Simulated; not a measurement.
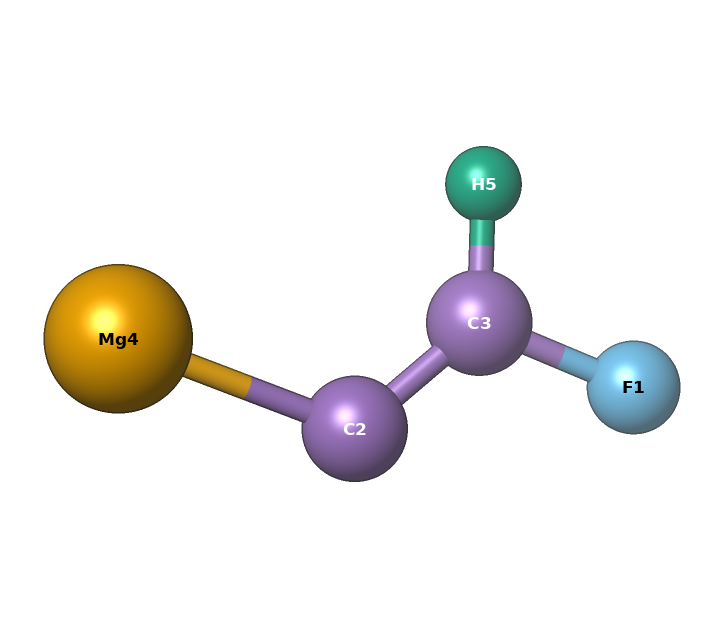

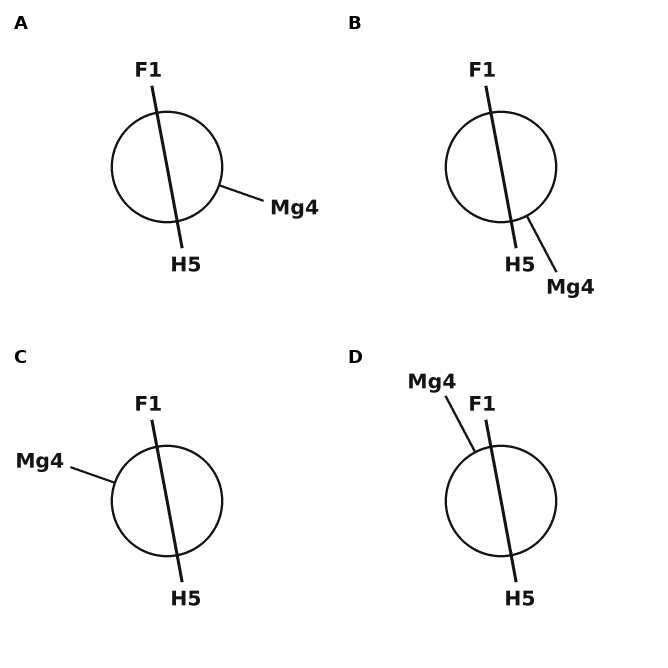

Distant atoms are faded towards the background colour. Bonds that would overlap in a projection are set slightly apart. The geometry was computed by an optimisation with PBE0-D4/def2-TZVP. No frequency run is at hand to confirm it as a minimum.

### Which Newman projection shows the view along C3–C2, with C3 in front?

B. The torsion angle F1–C3–C2–Mg4 is 180°, antiperiplanar (anti).

Cost: the PBE0-D4/def2-TZVP run behind this (5 atoms in its input) took 18 s of wall time on 2 threads of Arm Neoverse V1. The host was shared with other jobs. The program was a development build.
